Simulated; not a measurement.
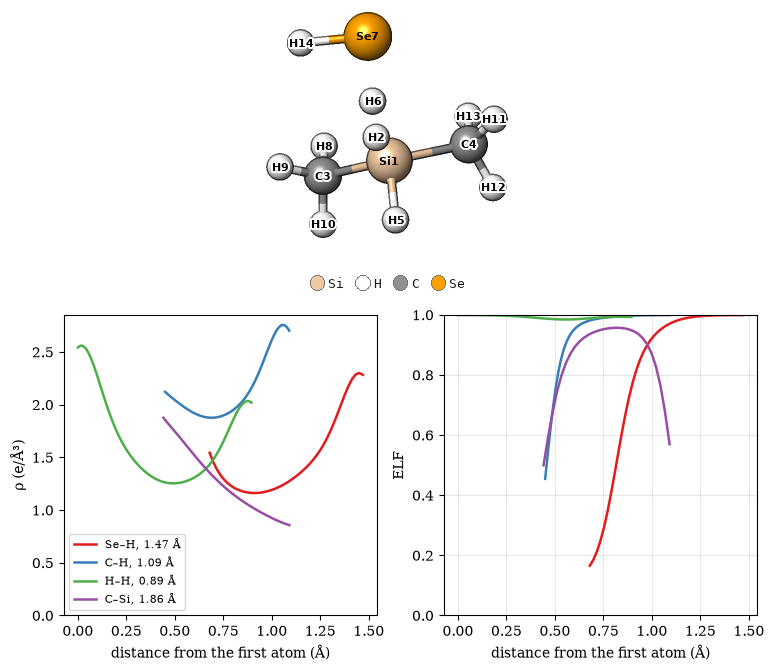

The picture shows: C2H7Si···H···H···HSe. Electron density and ELF along straight lines between neighbouring atoms. The curves leave out the atomic cores. The structure is drawn too.

A transition-state structure; geometry: PBE0-D4/def2-TZVP.

Computed with RKS PBE0-D4/def2-TZVPP.

The calculation's input:

```
crystal:
  periodic: [false, false, false]
  atoms:
    - {symbol: Si, position_ang: [0.380602, -0.099354, -0.367748]}
    - {symbol: H, position_ang: [1.884629, 0.493595, 0.300354]}
    - {symbol: C, position_ang: [-0.366988, -1.655014, 0.322199]}
    - {symbol: C, position_ang: [-0.552092, 1.185803, -1.330644]}
    - {symbol: H, position_ang: [1.405162, -0.620332, -1.344075]}
    - {symbol: H, position_ang: [1.312100, 0.829975, 0.899960]}
    - {symbol: Se, position_ang: [-0.332520, 1.273744, 1.905376]}
    - {symbol: H, position_ang: [-1.364363, -1.468300, 0.719071]}
    - {symbol: H, position_ang: [0.254407, -2.038460, 1.135163]}
    - {symbol: H, position_ang: [-0.397005, -2.417156, -0.462521]}
    - {symbol: H, position_ang: [-0.036229, 2.147484, -1.265775]}
    - {symbol: H, position_ang: [-0.590652, 0.897361, -2.384835]}
    - {symbol: H, position_ang: [-1.559658, 1.317366, -0.935592]}
    - {symbol: H, position_ang: [-0.037393, 0.153288, 2.808966]}
basis:
  gaussian: {orbitals: def2-TZVPP}
hamiltonian: {xc: pbe0, dispersion: d4}
output: {orbitals: {seedname: orbitals}}
```

Run with:

```sh
dft run in.yaml --threads 8 --pin off --events-out ev --progress --plain --max-ram 19148MiB
```

Compare the contacts.

Answer. Se–H (1.47 Å): ρ is about 1.3 e/Å³ halfway; the ELF climbs to about 1 towards the hydrogen, as it does in any bond to H.
C–H (1.09 Å): ρ is about 2 e/Å³ halfway; the ELF climbs to about 1 towards the hydrogen (a covalent bond by its length).
H2···H6 (0.89 Å): the density falls to about 1.3 e/Å³ on the way; the ELF is about 1 at the midpoint.
C–Si (1.86 Å): ρ at the midpoint is about 0.99 e/Å³; the ELF peaks at about 0.95 between the atoms (localised, covalent bonding).

Run time: the PBE0-D4/def2-TZVPP run behind this (14 atoms in its input) took 1.4 s of wall time on 8 threads of Intel Xeon 6975P-C. The host was shared, so the time is rough. The program was a development build.
